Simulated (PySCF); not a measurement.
## Run report: C5H13NSi, spin–spin coupling calculation

System: C5H13NSi.
Method: X3LYP/cc-pVDZ indirect spin-spin coupling, non-relativistic, gas phase (PySCF 2.14.0).

The geometry comes from this level: GFN2-xTB. Figures and captions count atoms from 1; the log counts them from 0 in places.

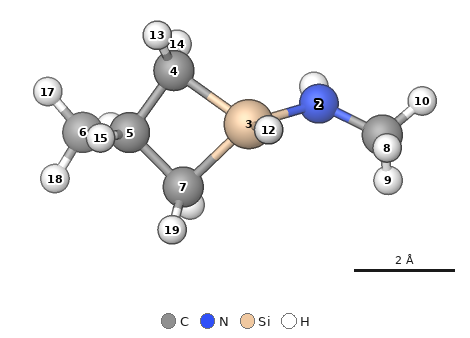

*The structure (ball-and-stick view, seen on its broad side; atoms are numbered from 1 in the order of the input).*

**Input file**
```
{"job": {"kind": "j", "xc": "X3LYP", "basis": "cc-pVDZ"}, "charge": 0, "multiplicity": 1}
C      3.268970    -0.655898     0.347289
N      2.073344    -0.491193    -0.440878
Si     0.812388     0.602800    -0.045131
C     -0.585486     0.680482    -1.330472
C     -1.648092     0.595679    -0.215628
C     -2.795143    -0.355685    -0.509212
C     -0.754084     0.167503     0.969431
H      3.532764     0.305029     0.781214
H      3.141394    -1.376780     1.162512
H      4.092930    -0.991839    -0.285045
H      1.839192    -1.332777    -0.945621
H      1.460422     1.858702     0.335105
H     -0.667634     1.572344    -1.944522
H     -0.636744    -0.178096    -1.997119
H     -2.051834     1.592783    -0.023707
H     -2.416024    -1.357314    -0.706888
H     -3.355267    -0.022769    -1.381643
H     -3.477993    -0.406399     0.337783
H     -0.969052     0.700805     1.892837
H     -0.869199    -0.896699     1.177265
```

The first line tells a small driver script what to run in PySCF; the rest is the geometry in Å.

Run as:
```bash
OMP_NUM_THREADS=1 python <driver script> task.json out
```

**Log**
```
coarse grid: 16176 points
cycle   1  E = -542.3204239269  dE =  7.112e-01  |g| = 6.110e-01  |ddm| = 8.085e+00
cycle   2  E = -542.2600384737  dE =  6.039e-02  |g| = 7.812e-01  |ddm| = 2.576e+00
cycle   3  E = -542.4183515277  dE = -1.583e-01  |g| = 6.044e-02  |ddm| = 1.382e+00
cycle   4  E = -542.4191191189  dE = -7.676e-04  |g| = 2.573e-02  |ddm| = 1.261e-01
cycle   5  E = -542.4192665427  dE = -1.474e-04  |g| = 6.592e-03  |ddm| = 4.657e-02
cycle   6  E = -542.4192757325  dE = -9.190e-06  |g| = 2.386e-03  |ddm| = 1.291e-02
final grid: 148800 points
cycle   7  E = -542.4437239414  dE = -2.472e-05  |g| = 8.135e-03  |ddm| = 5.397e-02
cycle   8  E = -542.4437093512  dE =  1.459e-05  |g| = 1.095e-02  |ddm| = 3.453e-02
cycle   9  E = -542.4437416680  dE = -3.232e-05  |g| = 9.391e-04  |ddm| = 1.966e-02
cycle  10  E = -542.4437418853  dE = -2.173e-07  |g| = 2.080e-04  |ddm| = 1.827e-03
cycle  11  E = -542.4437418943  dE = -9.042e-09  |g| = 6.881e-05  |ddm| = 3.835e-04
cycle  12  E = -542.4437418954  dE = -1.054e-09  |g| = 1.587e-05  |ddm| = 1.294e-04
cycle  13  E = -542.4437418954  dE = -5.252e-11  |g| = 3.944e-06  |ddm| = 3.322e-05
```

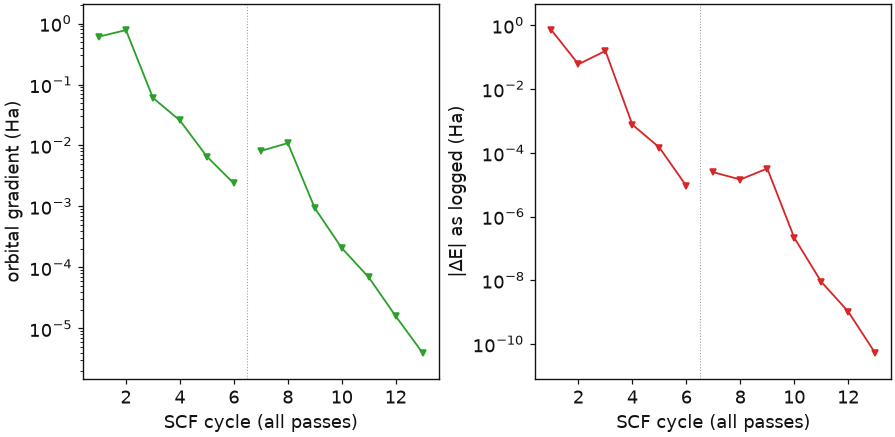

*Convergence of the self-consistent field: orbital gradient and size of the energy change against the SCF cycle. The dotted line marks the change from a coarse to the final integration grid.*

The first 6 cycles use a coarse grid, the final grid takes over at cycle 7, and the field converges after 13 cycles in all.

```
converged SCF energy = -542.4437418954

Indirect spin-spin couplings (Hz)
  i      j    bonds     total        FC       PSO       DSO        SD
  0 C    1 N    1    -14.781   -13.981    -0.168    -0.089    -0.543
  0 C    2 Si   2     -0.388    -0.689     0.249     0.022     0.030
  0 C    3 C    3      2.464     2.548    -0.016    -0.068         -
  0 C    6 C    3     -0.394    -0.370     0.008    -0.032         -
  0 C    7 H    1    133.863   132.651     0.456     0.756         -
  0 C    8 H    1    134.536   133.303     0.509     0.724         -
  0 C    9 H    1    135.138   133.943     0.490     0.705         -
  0 C   10 H    2     -0.226    -0.287     0.476    -0.414         -
  0 C   11 H    3      1.627     1.629    -0.006     0.004         -
  0 C   13 H    4     -0.349    -0.251     0.106    -0.204         -
  0 C   18 H    4     -0.159    -0.080     0.073    -0.153         -
  1 N    2 Si   1     18.549    20.921    -2.597     0.050     0.175
  1 N    3 C    2     -3.139    -3.168     0.030     0.003    -0.004
  1 N    4 C    3     -0.790    -0.865     0.049     0.023     0.004
  1 N    5 C    4     -0.282    -0.297    -0.004     0.014     0.005
  1 N    6 C    2     -1.367    -1.222    -0.050     0.016    -0.111
  1 N    7 H    2     -1.103    -0.859    -0.256     0.038    -0.027
  1 N    8 H    2     -0.181    -0.049    -0.223     0.080     0.011
  1 N    9 H    2     -1.280    -1.122    -0.217     0.068    -0.009
  1 N   10 H    1    -76.096   -72.535    -2.862    -0.453    -0.247
  1 N   11 H    2     -5.970    -6.158     0.111     0.061     0.016
  1 N   12 H    3     -0.533    -0.590    -0.027     0.094    -0.010
  1 N   13 H    3     -0.371    -0.334    -0.010    -0.049     0.022
  1 N   18 H    3     -0.218    -0.285    -0.036     0.130    -0.027
  1 N   19 H    3     -0.467    -0.462     0.023    -0.008    -0.020
  2 Si   3 C    1    -57.222   -56.213     0.217    -0.118    -1.108
  2 Si   4 C    2      5.278     5.109     0.142    -0.044     0.070
  2 Si   5 C    3    -10.204   -10.280     0.029     0.035     0.012
  2 Si   6 C    1    -51.533   -50.680     0.106    -0.116    -0.844
  2 Si   7 H    3     -3.226    -3.369     0.163    -0.076     0.055
  2 Si   8 H    3      0.394     0.294    -0.002     0.113    -0.010
  2 Si   9 H    3     -8.541    -8.609    -0.171     0.291    -0.053
  2 Si  10 H    2     -3.176    -4.234     0.772     0.264     0.022
  2 Si  11 H    1   -195.539  -195.908     1.023    -0.412    -0.242
  2 Si  12 H    2      5.776     6.076    -0.125     0.097    -0.271
  2 Si  13 H    2      5.171     5.440    -0.167     0.061    -0.163
  2 Si  14 H    3     -1.519    -1.691     0.021     0.085     0.066
  2 Si  15 H    4      0.576     0.468     0.005     0.049     0.054
  2 Si  16 H    4      0.170     0.102    -0.137     0.196     0.008
  2 Si  17 H    4      0.224     0.155    -0.139     0.195     0.013
  2 Si  18 H    2      4.519     4.789    -0.158     0.106    -0.219
  2 Si  19 H    2      5.400     5.701    -0.189     0.049    -0.162
  3 C    4 C    1     43.740    43.124     0.356     0.260         -
  3 C    5 C    2     -0.604    -0.452    -0.167     0.015         -
  3 C    6 C    2      5.526     5.687    -0.209     0.049         -
  3 C    8 H    4      0.405     0.546     0.100    -0.241         -
  3 C    9 H    4     -0.232    -0.122     0.105    -0.214         -
  3 C   10 H    3     -0.091    -0.131    -0.044     0.084         -
  3 C   11 H    2      1.278     1.515     0.012    -0.249         -
  3 C   12 H    1    133.916   132.030     0.939     0.947         -
  3 C   13 H    1    137.503   135.506     0.982     1.015         -
  3 C   14 H    2     -0.905    -1.087     0.201    -0.019         -
  3 C   15 H    3      2.561     2.473     0.006     0.082         -
  3 C   16 H    3      1.285     1.228     0.011     0.046         -
  3 C   17 H    3      7.914     8.025     0.280    -0.391         -
  3 C   18 H    3      8.325     8.537     0.173    -0.385         -
  3 C   19 H    3      0.139     0.259     0.050    -0.169         -
  4 C    5 C    1     50.131    50.415    -0.506     0.222         -
  4 C    6 C    1     43.273    42.761     0.254     0.258         -
  4 C    9 H    5     -0.222    -0.121     0.135    -0.236         -
  4 C   11 H    3     -0.386    -0.212     0.031    -0.205         -
  4 C   12 H    2     -1.277    -1.433     0.212    -0.056         -
  4 C   13 H    2     -2.271    -2.573     0.303    -0.001         -
  4 C   14 H    1    141.565   139.951     0.463     1.152         -
  4 C   15 H    2     -1.982    -2.037     0.094    -0.039         -
  4 C   16 H    2     -1.718    -1.742     0.092    -0.068         -
  4 C   17 H    2     -1.833    -1.855     0.091    -0.068         -
  4 C   18 H    2     -1.090    -1.231     0.196    -0.055         -
  4 C   19 H    2     -2.415    -2.702     0.278     0.009         -
  5 C    6 C    2     -0.812    -0.655    -0.171     0.014         -
  5 C   11 H    4      0.929     1.095     0.148    -0.314         -
  5 C   12 H    3      1.191     1.270     0.136    -0.215         -
  5 C   13 H    3      6.882     6.764    -0.059     0.176         -
  5 C   14 H    2     -1.158    -1.121     0.086    -0.124         -
  5 C   15 H    1    132.879   131.337     0.798     0.744         -
  5 C   16 H    1    131.046   129.497     0.852     0.697         -
  5 C   17 H    1    131.552   130.010     0.846     0.696         -
  5 C   18 H    3      1.122     1.197     0.131    -0.207         -
  5 C   19 H    3      7.026     6.907    -0.061     0.181         -
  6 C    8 H    4      1.014     1.025    -0.026     0.014         -
  6 C    9 H    4      0.369     0.488     0.139    -0.258         -
  6 C   10 H    3     -1.188    -1.153     0.081    -0.116         -
  6 C   11 H    2      7.861     8.082    -0.018    -0.202         -
  6 C   12 H    3      8.052     8.265     0.170    -0.383         -
  6 C   13 H    3     -0.131    -0.007     0.056    -0.181         -
  6 C   14 H    2     -0.814    -0.970     0.179    -0.023         -
  6 C   15 H    3      2.468     2.390     0.001     0.076         -
  6 C   16 H    3      7.719     7.835     0.277    -0.393         -
  6 C   17 H    3      1.274     1.219     0.011     0.044         -
  6 C   18 H    1    132.958   131.103     0.928     0.927         -
  6 C   19 H    1    136.615   134.643     0.980     0.993         -
  7 H    8 H    2     -9.681    -9.274     2.016    -2.423         -
  7 H    9 H    2    -10.808   -10.327     2.049    -2.530         -
  7 H   10 H    3     10.020    11.006     2.637    -3.623         -
  7 H   11 H    4      0.631    -0.155    -0.909     1.695         -
  7 H   12 H    5     -0.464    -0.052     0.338    -0.750         -
  7 H   13 H    5     -0.468     0.004     0.511    -0.983         -
  7 H   14 H    6     -0.366    -0.002     0.325    -0.689         -
  7 H   15 H    7     -0.252    -0.001     0.325    -0.577         -
  7 H   16 H    7     -0.275     0.006     0.445    -0.726         -
  7 H   17 H    7     -0.239     0.008     0.389    -0.636         -
  7 H   18 H    5     -0.185     0.003     0.087    -0.275         -
  7 H   19 H    5     -0.286    -0.014     0.270    -0.542         -
  8 H    9 H    2     -7.164    -6.679     2.080    -2.565         -
  8 H   10 H    3      0.425     0.539     0.870    -0.984         -
  8 H   11 H    4     -0.302     0.026     0.496    -0.824         -
  8 H   12 H    5     -0.578    -0.080     0.629    -1.127         -
  8 H   13 H    5     -0.298    -0.005     0.392    -0.685         -
  8 H   14 H    6     -0.371    -0.008     0.473    -0.836         -
  8 H   16 H    7     -0.191     0.026     0.399    -0.617         -
  9 H   10 H    3      2.407     2.346     0.622    -0.561         -
  9 H   11 H    4     -0.167     0.147     0.648    -0.962         -
  9 H   12 H    5     -0.283     0.051     0.472    -0.806         -
  9 H   13 H    5     -0.202     0.003     0.342    -0.547         -
  9 H   14 H    6     -0.400    -0.011     0.580    -0.970         -
  9 H   15 H    7     -0.155    -0.005     0.252    -0.402         -
  9 H   16 H    7     -0.223    -0.005     0.424    -0.642         -
  9 H   17 H    7     -0.240    -0.009     0.453    -0.684         -
  9 H   18 H    5     -0.300     0.105     0.624    -1.029         -
  9 H   19 H    5     -0.260     0.025     0.484    -0.769         -
 10 H   11 H    3      5.323     6.948     1.329    -2.955         -
 10 H   12 H    4     -0.343     0.038     0.515    -0.896         -
 10 H   13 H    4      0.534    -0.022    -0.950     1.505         -
 10 H   14 H    5     -0.543     0.033     0.723    -1.298         -
 10 H   15 H    6      0.225     0.006    -0.499     0.718         -
 10 H   16 H    6     -0.154    -0.033     0.253    -0.374         -
 10 H   17 H    6     -0.194    -0.009     0.359    -0.544         -
 10 H   18 H    4     -0.700    -0.047     0.759    -1.412         -
 11 H   12 H    3      2.248     2.400     0.025    -0.177         -
 11 H   13 H    3      1.820     3.140     0.783    -2.103         -
 11 H   14 H    4      0.264     0.397    -0.006    -0.127         -
 11 H   15 H    5     -0.334     0.393     0.557    -1.285         -
 11 H   16 H    5     -0.337     0.154     0.588    -1.078         -
 11 H   17 H    5     -0.517    -0.038     0.581    -1.060         -
 11 H   18 H    3      0.899     0.975     0.021    -0.096         -
 11 H   19 H    3      1.760     2.994     0.769    -2.003         -
 12 H   13 H    2    -12.684   -12.689     1.862    -1.857         -
 12 H   14 H    3      6.836     6.417    -0.156     0.575         -
 12 H   15 H    4     -0.510    -0.172     0.921    -1.259         -
 12 H   17 H    4     -0.695    -0.272     1.109    -1.532         -
 12 H   18 H    4      2.481     2.996     0.993    -1.508         -
 12 H   19 H    4     -1.853    -1.120     1.296    -2.028         -
 13 H   14 H    3      5.568     6.247     1.576    -2.255         -
 13 H   15 H    4      0.343    -0.289    -1.025     1.657         -
 13 H   17 H    4     -0.167     0.210     1.083    -1.459         -
 13 H   18 H    4     -1.841    -1.108     1.288    -2.021         -
 13 H   19 H    4      0.477     0.505     0.219    -0.247         -
 14 H   15 H    3      8.349     9.228     1.828    -2.707         -
 14 H   16 H    3      2.310     2.284     0.302    -0.276         -
 14 H   17 H    3      2.301     2.277     0.305    -0.282         -
 14 H   18 H    3      6.575     6.171    -0.143     0.547         -
 14 H   19 H    3      5.756     6.442     1.580    -2.266         -
 15 H   16 H    2    -10.063    -9.636     2.001    -2.428         -
 15 H   17 H    2    -10.054    -9.622     2.004    -2.435         -
 15 H   18 H    4     -0.504    -0.170     0.905    -1.240         -
 15 H   19 H    4      0.337    -0.300    -1.044     1.681         -
 16 H   17 H    2    -10.285    -9.810     2.070    -2.545         -
 16 H   18 H    4     -0.698    -0.275     1.103    -1.526         -
 18 H   19 H    2    -12.646   -12.643     1.854    -1.856         -
```

**Results in brief**

```csv
quantity,value
outcome,converged
total energy,−542.443742 hartree
HOMO,−6.11 eV
LUMO,1.18 eV
dipole moment,1.08 D
hardware,"1 CPU thread, shared host"
wall time,73 s
peak memory,0.86 GiB
```

**Notes**

Settings noted for this run: X3LYP/cc-pVDZ.

Hardware used: one thread of Arm Neoverse N1. The machine was shared with other jobs.
